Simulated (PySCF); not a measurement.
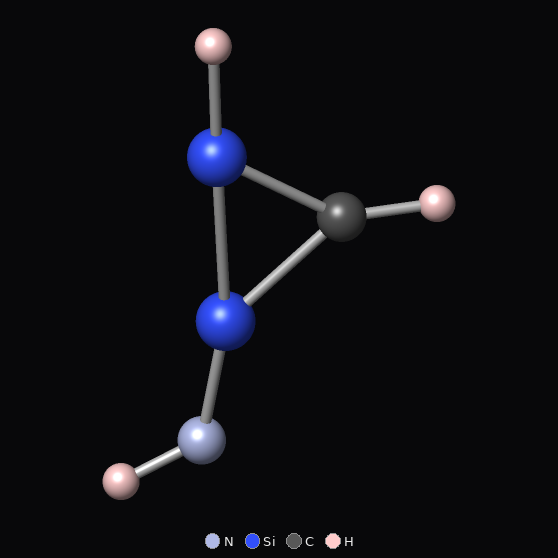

The picture shows a molecular structure as a ball-and-stick model. Every bond is drawn as one stick, whatever its order.

The geometry was computed by an optimisation with PBE-D4/def2-SVP. No frequency run is at hand to confirm it as a minimum.

### Which formula does it have?

CH₃NSi₂, 7 atoms: 1 carbon, 3 hydrogen, 1 nitrogen and 2 silicon.

### How many sets of symmetry-equivalent atoms are there?

7: 1 N, 1 Si, 1 C, 1 Si, 1 H, 1 H, 1 H.

### Count the bonded pairs by element.

2 C–Si, 1 N–Si, 1 N–H, 1 Si–H, 1 C–H, 1 Si–Si. Sticks follow a distance rule.

Cost: the calculation behind this (7 atoms in its input) took 89 s of wall time on 2 threads of virtual AMD Turin. The host was shared with other jobs.
